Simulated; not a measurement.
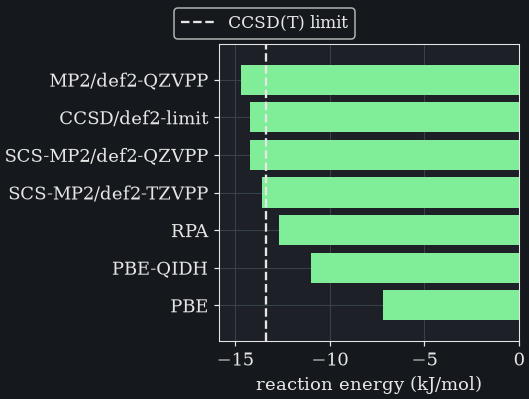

Electronic reaction energy of C₂H₇BOS (CCB(O)S) + HBr (Br) → C₂H₆BBrO (CCB(O)Br) + H₂S (S) (SMILES in brackets) at several levels (functionals in def2-TZVPP unless a basis is named), isolated molecules at PBE0-D4 triple-zeta geometries, minima by their frequencies, no zero-point or thermal terms. The line is frozen-core CCSD(T) at the basis limit (MP2 extrapolated from triple and quadruple zeta, plus CCSD(T) less MP2 in a smaller set). RPA and PBE-QIDH hold a correlation term that converges slowly with the basis, so part of the distance to the limit is basis error. No dispersion term is added to PBE-QIDH. The distance of MP2/def2-QZVPP, SCS-MP2/def2-QZVPP and SCS-MP2/def2-TZVPP to the limit includes basis error.

What do zero-point energy and temperature add?

Answer. Zero-point change 0.0 kJ/mol; at 298.15 K and 1 bar the CCSD(T) limit plus thermal terms gives an enthalpy of reaction of −13.1 and a free energy of −17.1 kJ/mol (harmonic PBE0-D4 modes, ideal gas).

Give the values.

Answer.
```
             level  kJ/mol  less CCSD(T) limit
    MP2/def2-QZVPP   −14.7                −1.3
   CCSD/def2-limit   −14.2                −0.9
SCS-MP2/def2-QZVPP   −14.2                −0.8
SCS-MP2/def2-TZVPP   −13.6                −0.2
               RPA   −12.7                 0.7
          PBE-QIDH   −11.0                 2.4
               PBE    −7.2                 6.2
     CCSD(T) limit   −13.4                 0.0
```

Note: no scalar relativity up to krypton; outer-core shells are correlated without core-valence functions, which makes the correlated values less sure; one conformer of each flexible molecule.
